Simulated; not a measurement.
# Cl$_{2}$GeH$_{2}$O···NH$_{3}$: what the fields show

```xyz
10

Ge   -0.1847    0.0755    0.0316
H    -0.0718    0.0591    1.5716
Cl    1.7278    0.3283   -0.9777
O    -1.2051    1.4860   -0.3412
H    -1.3827    1.5631   -1.2985
Cl   -1.1507   -1.6842   -0.8123
N     1.4573   -2.1703    1.4427
H     0.7632   -2.6422    0.8514
H     2.0999   -1.6704    0.8172
H     0.9466   -1.4491    1.9912
```

Not at a stationary point (largest force 0.8 eV/Å).

All numbers below come from RKS PBE/def2-SVP.

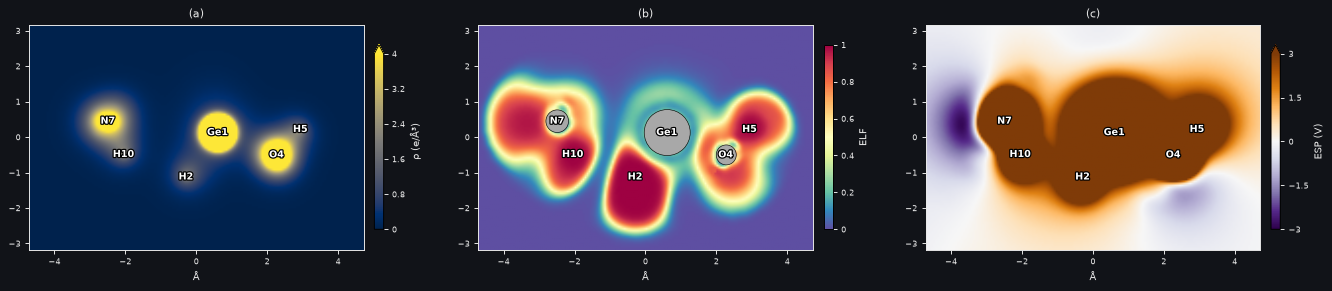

Figure 1. (a) total electron density; (b) ELF; (c) electrostatic potential on the plane of atoms H2, Ge1 and O4. Grey discs cover the atomic cores in the ELF map.

Interpret the plot.

The section cuts through Ge, H, O and N sites. H2···H10 (1.87 Å): the density falls to about 0.12 e/Å³ on the way; the ELF dips to about 0.10 between them. Ge–O (1.78 Å): ρ is about 0.96 e/Å³ halfway; the ELF peaks at about 0.85 in the valence shell of O, 0.6 Å from its nucleus, and is about 0.35 at the midpoint. O–H (0.98 Å): the density is about 3.6 e/Å³ at the midpoint; the ELF climbs to about 1 towards the hydrogen, as it does in any bond to H. N–H (1.04 Å): the density is about 2.6 e/Å³ at the midpoint; the ELF climbs to about 1 towards the hydrogen (a covalent bond by its length). Ge–H (1.54 Å): ρ is about 1.1 e/Å³ halfway; the ELF climbs to about 1 towards the hydrogen. The ELF also peaks beside O4 and N7, away from the bonds: lone-pair regions. Outside the dense part of the complex the potential is most negative (−2.9 V) near N7.

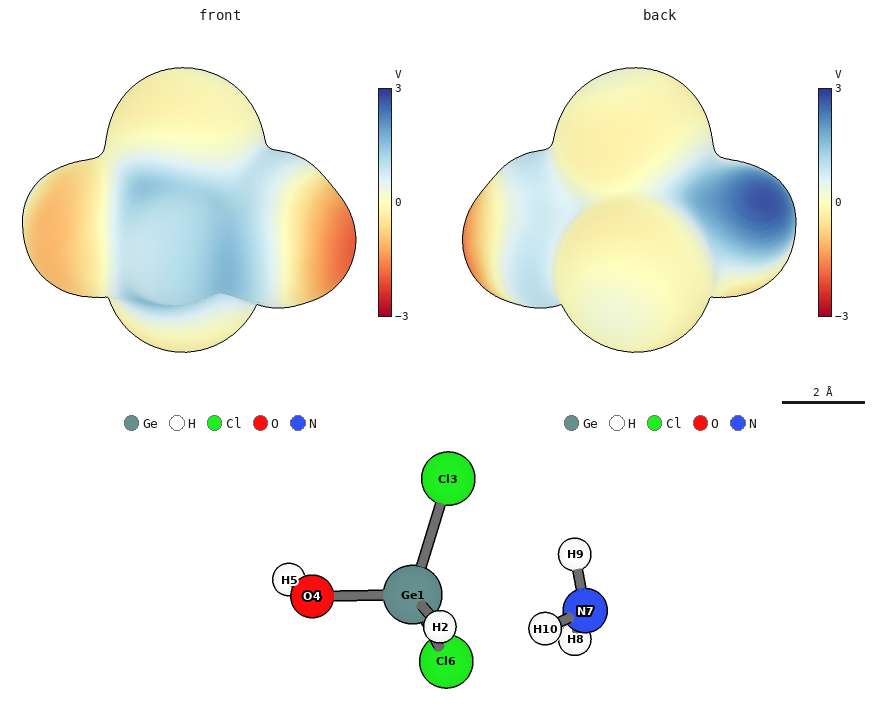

Figure 2. The electrostatic potential painted on the density surface at 0.002 e/bohr³, seen from the front and from behind; red is negative and blue positive. The bare structure is drawn below in the same view.

Describe the electrostatic potential map.

The most negative region (about −1.8 V, or −42 kcal/mol for a unit charge) lies over N7, the most positive (about +2.6 V, or +60 kcal/mol for a unit charge) over H5. N7 is a likely acceptor of a hydrogen bond.

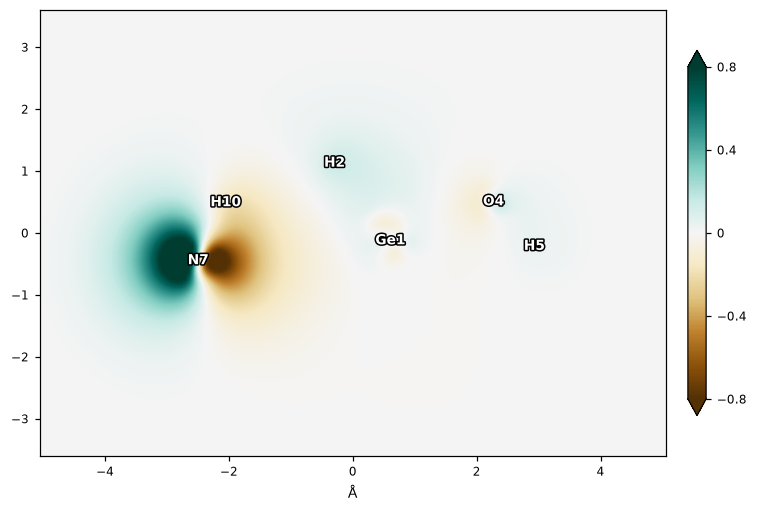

Figure 3. One frontier orbital on the plane of atoms Ge1, O4 and H5 (values in Å⁻³ᐟ²; the overall sign is arbitrary).

Which orbital is it: HOMO or LUMO?

The HOMO, at −5.85 eV. It lies mainly on N7 (about 75 %); largely a lone pair of N7.

Cost: the PBE/def2-SVP relaxation behind this (10 atoms in its input) took 21 s of wall time on 4 threads of Arm Neoverse V2, with a peak memory of 0.19 GiB. The command was `dft run input.yaml --threads 4 --pin off --max-ram 5120MiB --backend cpu --events-out ev --progress --plain --runs-dir out`. The host was shared with other jobs. The program was a development build.
